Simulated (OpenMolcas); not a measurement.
SnH3OF: excited-state calculation (part 1 of 2)

- system: SnH3OF
- method: CASPT2/ANO-RCC-VDZP, DKH2 (OpenMolcas 26.06)

The geometry comes from this level: PBE0-D4/def2-TZVP.

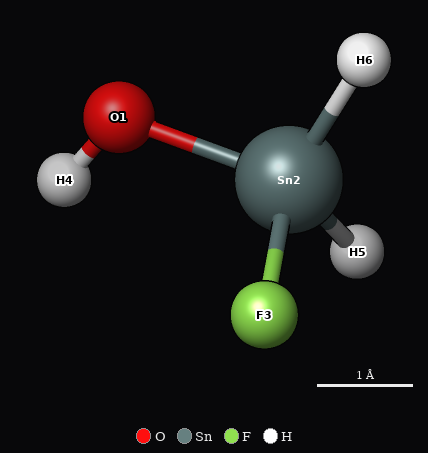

*The input geometry (ball-and-stick view, seen at a tilt; atoms are numbered from 1 in the order of the input). Sticks mark near contacts.*

Bond lengths as drawn: F–Sn 1.92 Å, H–O 0.96 Å, H–Sn 1.69 to 1.70 Å and O–Sn 1.95 Å.

**Input**
```
* FH3OSn CASPT2
>>> EXPORT MOLCAS_PRINT=2
&gateway
coord
6
angstrom
O       -1.414400      -0.333000      -0.425000
Sn       0.302300       0.255900       0.283700
F        1.409100      -1.315100       0.302100
H       -1.368600      -0.685700      -1.316700
H        1.096100       1.317100      -0.782100
H        0.017500       0.696700       1.891900
basis=ANO-RCC-VDZP
group=NoSym
ricd
&seward
&rasscf
fileorb=$CurrDir/step2.RasOrb
spin=1
nactel=4 0 0
inactive=33
ras2=4
ciroot=2 2 1
orblisting=Nothing
orbappear=Compact
&caspt2
xmultistate=all
dwms=1
dwtype=3
ipea=0
sig2=0.3
convergence=0.0001
```

Run as:
```bash
export MOLCAS_MEM=1860
pymolcas step9.inp > step9.log
```

**The program's output**
```
--- Start Module: gateway ---

                                              &GATEWAY

                       available to each process: 1.9 GB of memory, 1 thread

++    Symmetry information:
      ---------------------

                    Character Table for C1

                             E
                    a        1  x, y, xy, Rz, z, xz, Ry, yz, Rx, I
--

++    Basis set information:
      ----------------------

      Basis set label: O.ANO-RCC...3S2P1D.

      Electronic valence basis set:
      ------------------
      Associated Effective Charge   8.000000 au
      Associated Actual Charge      8.000000 au
      Nuclear Model: Point charge

      Shell  nPrim  nBasis  Cartesian Spherical Contaminant
         s      14       3        X
         p       9       2        X
         d       4       1                 X

      Basis set label: SN.ANO-RCC...6S5P3D1F.

      Electronic valence basis set:
      ------------------
      Associated Effective Charge  50.000000 au
      Associated Actual Charge     50.000000 au
      Nuclear Model: Point charge

      Shell  nPrim  nBasis  Cartesian Spherical Contaminant
         s      22       6        X
         p      19       5        X
         d      13       3                 X
         f       5       1                 X

      Basis set label: F.ANO-RCC...3S2P1D.

      Electronic valence basis set:
      ------------------
      Associated Effective Charge   9.000000 au
      Associated Actual Charge      9.000000 au
      Nuclear Model: Point charge

      Shell  nPrim  nBasis  Cartesian Spherical Contaminant
         s      14       3        X
         p       9       2        X
         d       4       1                 X

      Basis set label: H.ANO-RCC...2S1P.

      Electronic valence basis set:
      ------------------
      Associated Effective Charge   1.000000 au
      Associated Actual Charge      1.000000 au
      Nuclear Model: Point charge

      Shell  nPrim  nBasis  Cartesian Spherical Contaminant
         s       8       2        X
         p       4       1        X
--

++    Molecular structure info:
      -------------------------

                    ************************************************
                    **** Cartesian Coordinates / bohr, angstrom ****
                    ************************************************

     Center  Label                x              y              z                     x              y              z
        1      O1              -2.672829      -0.629279      -0.803134             -1.414400      -0.333000      -0.425000
        2      SN2              0.571264       0.483581       0.536115              0.302300       0.255900       0.283700
        3      F3               2.662813      -2.485179       0.570886              1.409100      -1.315100       0.302100
        4      H4              -2.586279      -1.295785      -2.488202             -1.368600      -0.685700      -1.316700
        5      H5               2.071329       2.488958      -1.477955              1.096100       1.317100      -0.782100
        6      H6               0.033070       1.316572       3.575173              0.017500       0.696700       1.891900

                    ***************************************
                    *    InterNuclear Distances / bohr    *
                    ***************************************

               1 O1            2 SN2           3 F3            4 H4            5 H5            6 H6
    1 O1       0.000000
    2 SN2      3.681872        0.000000
    3 F3       5.813894        3.631710        0.000000
    4 H4       1.814161        4.720458        6.190771        0.000000
    5 H5       5.717151        3.213753        5.411991        6.085901        0.000000
    6 H6       5.502526        3.196779        5.513129        7.102811        5.573427        0.000000

                    *******************************************
                    *    InterNuclear Distances / angstrom    *
                    *******************************************

               1 O1            2 SN2           3 F3            4 H4            5 H5            6 H6
    1 O1       0.000000
    2 SN2      1.948363        0.000000
    3 F3       3.076580        1.921818        0.000000
    4 H4       0.960012        2.497959        3.276015        0.000000
    5 H5       3.025386        1.700645        2.863902        3.220520        0.000000
    6 H6       2.911811        1.691663        2.917422        3.758646        2.949330        0.000000
--

            Nuclear Potential Energy            299.22080792 au

--- Stop Module: gateway /rc=_RC_ALL_IS_WELL_ ---
--- Module gateway spent 8 seconds ---

--- Start Module: seward ---

                                              &SEWARD

                       available to each process: 1.9 GB of memory, 1 thread

               SEWARD will generate:
                  Multipole Moment integrals up to order  2
                  Kinetic Energy integrals
                  Nuclear Attraction integrals (point charge)
                  One-Electron Hamiltonian integrals
                  Velocity integrals
                  Relativistic Douglas-Kroll-Hess integrals:
                    - Parametrization         : EXP
                    - DKH order of Hamiltonian: 2
                    - DKH order of Properties : 0
                         - multipole moment operators
                         - electric potential operators
                         - contact operators
                  Orbital angular momentum around (  0.4803   0.0205   0.3919 )
                  Velocity quadrupole around (  0.4803   0.0205   0.3919 )
                  Atomic mean-field integrals
                  RI decomposed two-electron repulsion integrals stored Cholesky style
                   - acCD auxiliary basis
                   - CD Threshold:   1.00E-04

                   Integrals are discarded if absolute value <: 1.00E-14
                   Integral cutoff threshold is set to       <: 1.00E-16

            Nuclear Potential Energy            299.22080792 au

      Basis set specifications :
      Symmetry species         a
      Basis functions           86

--- Stop Module: seward /rc=_RC_ALL_IS_WELL_ ---
--- Module seward spent 4 seconds ---

--- Start Module: rasscf ---

                                              &RASSCF

                       available to each process: 1.9 GB of memory, 1 thread

      Header of the ONEINT file:
      --------------------------

      OrdInt status: non-squared

      Cartesian coordinates in angstrom:
      -----------------------------------------------------
      No.  Label        X            Y            Z
      -----------------------------------------------------
       1   O1        -1.41440000  -0.33300000  -0.42500000
       2   SN2        0.30230000   0.25590000   0.28370000
       3   F3         1.40910000  -1.31510000   0.30210000
       4   H4        -1.36860000  -0.68570000  -1.31670000
       5   H5         1.09610000   1.31710000  -0.78210000
       6   H6         0.01750000   0.69670000   1.89190000
      -----------------------------------------------------
      Nuclear repulsion energy =  299.22080792

++    Wave function specifications:
      -----------------------------

      Number of closed shell electrons          66
      Number of electrons in active shells       4
      Max number of holes in RAS1 space          0
      Max nr of electrons in RAS3 space          0
      Number of inactive orbitals               33
      Number of active orbitals                  4
      Number of secondary orbitals              49
      Spin quantum number                      0.0
      State symmetry                             1
--

++    Orbital specifications:
      -----------------------

      Symmetry species                           1
                                                 a
      Frozen orbitals                            0
      Inactive orbitals                         33
      Active orbitals                            4
      RAS1 orbitals                              0
      RAS2 orbitals                              4
      RAS3 orbitals                              0
      Secondary orbitals                        49
      Deleted orbitals                           0
      Number of basis functions                 86
--

++    CI expansion specifications:
      ----------------------------

      Number of CSFs                            20
      Number of spin combinations               21
      Number of determinants                    36
      Number of root(s) required                 2
      Root chosen for geometry opt.              2
      CI roots used                              1     2
      weights                                0.500 0.500
      highest root included in the CI            2
      max. size of the explicit Hamiltonian     20
--

++    Optimization specifications:
      ----------------------------

      RASSCF algorithm: LK RI/DF
      Maximum number of macro iterations       200
      Maximum number of SX iterations          100
      Threshold for RASSCF energy            1.000E-08
      Threshold for max MO rotation          1.000E-01
      Threshold for max BLB element          1.000E-04
      Level shift parameter                  5.000E-01
      Make Quasi-Newton update
--

      The MO-coefficients are taken from the file:
      step2.RasOrb
      Title: RASSCF average (pseudo-natural) orbitals

      Total molecular charge    0.00

      ************************************************************************************************************************
      *                                            Wave function control section                                             *
      ************************************************************************************************************************

                                         RASSCF iterations: Energy and convergence statistics
                                         ----------------------------------------------------

          iter iter root      energy       change     param      element    value   shift minimum  type update hh:mm:ss
 Nr of preliminary CI iterations:   1
      Total energies have been shifted. Add                -6000.00 au
        1   1    4    0  -348.61810311    0.00E+00  -6.00E-05   33  45 1  7.09E-06   0.20   0.00    SX    NO    0:00:00
        2   1    4    0  -348.61810311   -1.67E-09   3.05E-05   28  34 1  3.87E-06   0.20   0.00    SX    NO    0:00:00
        3   1    4    0  -348.61810311   -5.89E-10   2.18E-05   36  39 1 -3.11E-06   0.20   0.00    SX    NO    0:00:00
        4   1    4    0  -348.61810311   -3.35E-10  -1.67E-05   36  39 1 -2.50E-06   0.20   0.00    SX    NO    0:00:00
      Convergence after  4 iterations
        5   1    4    0  -348.61810311   -2.04E-10  -1.67E-05   28  34 1  2.03E-06   0.20   0.00    SX    NO    0:00:00

      ************************************************************************************************************************
                                                      Wave function printout:
                       occupation of active orbitals, and spin coupling of open shells (u,d: Spin up or down)
      ************************************************************************************************************************

      Note: transformation to natural orbitals
      has been made, which may change the order of the CSFs.

      printout of CI-coefficients larger than  0.05 for root  1
      energy=   -6348.751400
      conf/sym  1111     Coeff  Weight
             1  2200  -0.98099 0.96235
             2  2ud0   0.09942 0.00988
             5  u20d   0.09688 0.00938
             6  2020   0.06361 0.00405
            10  udud   0.05857 0.00343
            14  0202   0.08159 0.00666
            15  uudd   0.06124 0.00375

      printout of CI-coefficients larger than  0.05 for root  2
      energy=   -6348.484806
      conf/sym  1111     Coeff  Weight
             4  u2d0   0.98613 0.97246
             9  ud20   0.11959 0.01430
            13  02ud   0.11362 0.01291

      Natural orbitals and occupation numbers for root  1
      sym 1:   1.975893   1.981605   0.018696   0.023806

      Natural orbitals and occupation numbers for root  2
      sym 1:   0.985520   1.999371   1.014544   0.000565

      ************************************************************************************************************************
      *                                                    Final results                                                     *
      ************************************************************************************************************************

++    Final optimization conditions:
      ------------------------------

      Average CI energy                           -6348.61810311
      RASSCF energy for state  2                  -6348.48480637
      Super-CI energy                                -0.00000000
      RASSCF energy change                           -0.00000000
      Max change in MO coefficients              -2.629E-05
      Max non-diagonal density matrix element    -1.669E-05
      Maximum BLB matrix element                  2.032E-06
      (orbital pair  28,  34 in symmetry   1)
      Norm of electronic gradient            1.206E-01
--

      Final state energy(ies):
      ------------------------

::    RASSCF root number  1 Total energy:  -6348.75139985
::    RASSCF root number  2 Total energy:  -6348.48480637
      Von Neumann Entropy (Root   1) =  0.16960

      Mulliken population analysis for root number:  1
      -----------------------------------------------

++    Molecular charges:
      ------------------

      Mulliken charges per centre
      ---------------------------

                O1      SN2     F3      H4      H5      H6
      Total    8.6679 48.3987  9.7014  0.8592  1.1927  1.1801

      N-E     -0.6679  1.6013 -0.7014  0.1408 -0.1927 -0.1801

      Total electronic charge=   70.000000

      Total            charge=   -0.000000
--

      Expectation values of various properties for root number:  1
      -----------------------------------------------------------

++    Molecular properties:
      ---------------------

      Charge (e):
                      =   -0.0000
      Dipole Moment (debye):
      Origin of the operator (angstrom)=    0.2542    0.0108    0.2074
                   X= -2.4332E-02               Y=  2.9379E+00               Z= -7.2318E-01           Total=  3.0257E+00
      Quadrupole Moment (debye*angstrom):
      Origin of the operator (angstrom)=    0.2542    0.0108    0.2074
                  XX= -4.5042E+01              XY=  3.6849E+00              XZ=  1.1855E+00              YY= -4.1777E+01
                  YZ=  2.1914E+00              ZZ= -3.4481E+01
      In traceless form (debye*angstrom)
                  XX= -6.9133E+00              XY=  5.5273E+00              XZ=  1.7783E+00              YY= -2.0152E+00
                  YZ=  3.2872E+00              ZZ=  8.9285E+00
--

      LoProp population analysis for root number:  1
      -----------------------------------------------

++    LoProp analysis:
      ----------------

++    Static properties:
      ------------------

      LoProp Charges per center

                   O1       SN2      F3       H4       H5       H6
      Nuclear      8.0000  50.0000   9.0000   1.0000   1.0000   1.0000
      Electronic  -8.8244 -48.6629  -9.6540  -0.6333  -1.1195  -1.1059

      Total       -0.8244   1.3371  -0.6540   0.3667  -0.1195  -0.1059
--

      Natural Bond Order analysis for root number:  1
```

Time and hardware: the OpenMolcas run behind this (6 atoms in its input) took 21 s of wall time on one thread of AMD EPYC 7R43 (Zen 3). The host was shared with other jobs.
